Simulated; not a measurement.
# Se on the Rh(100) surface

Se atoms on one face of a Rh(100) slab of four planes, one for every four atoms of the outermost plane. The atoms were relaxed with PBE with D3(BJ) dispersion. Deeper planes are drawn paler.

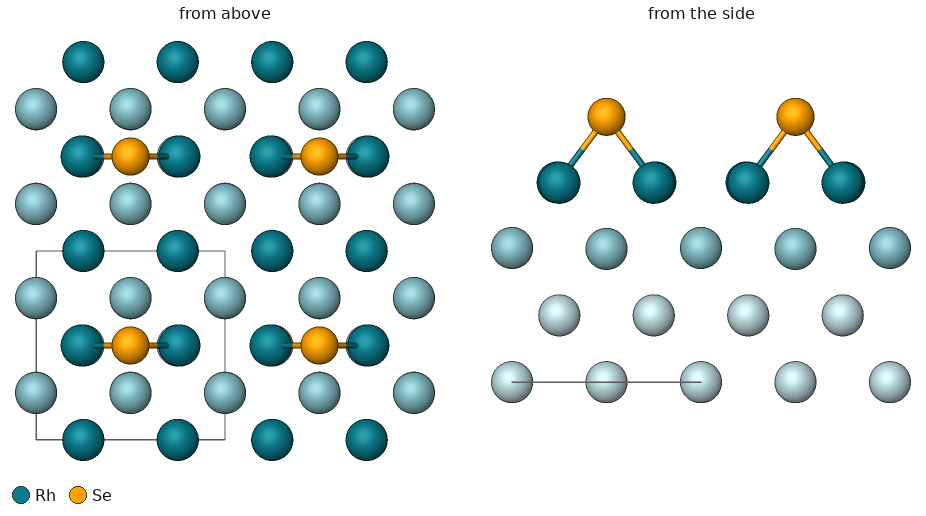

Each Se sits on a bridge between two atoms, 1.87 Å above the outermost plane of Rh, with Se–Rh distances of 2.33 Å. Whether another site would be lower in energy isn't told by this run.

Measured cost: 10 min on 4 threads of Arm Neoverse N1, shared host (relaxation of atoms and DOS, PBE-D3(BJ), Rh16Se, 17 atoms, k-mesh 6×6×1, cutoff 420 eV).
